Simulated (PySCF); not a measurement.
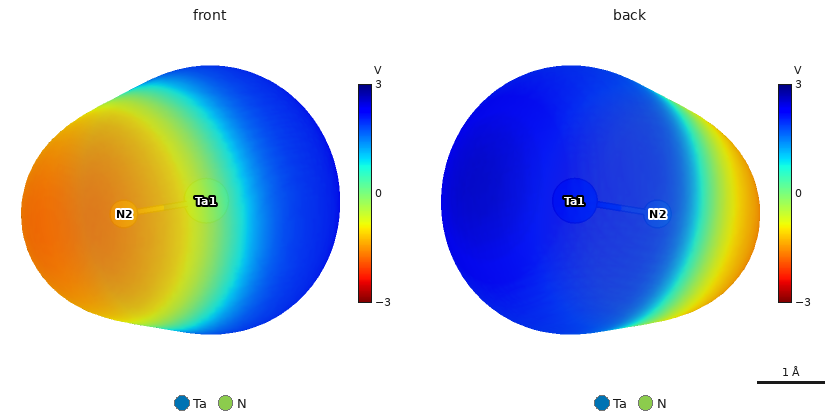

*TaN. The molecular electrostatic potential painted on the density surface at 0.004 e/bohr³, seen from the front and from behind; the colour scale runs from red (negative) to blue (positive).*

Core potentials replace the inner electrons of Ta.

The calculation used PySCF 2.14.0, PBE0/cc-pVDZ(-PP), non-relativistic Hamiltonian with scalar-relativistic core potentials where named, at a bond length of 1.662 Å.

```xyz
2

Ta    0.0000    0.0000   -0.1194
N     0.0000    0.0000    1.5426
```

> Describe the electrostatic potential map.

The most negative region (about −1.8 V, or −42 kcal/mol for a unit charge) lies over N2, the most positive (about +2.6 V, or +60 kcal/mol for a unit charge) over Ta1. N2 is a likely acceptor of a hydrogen bond.
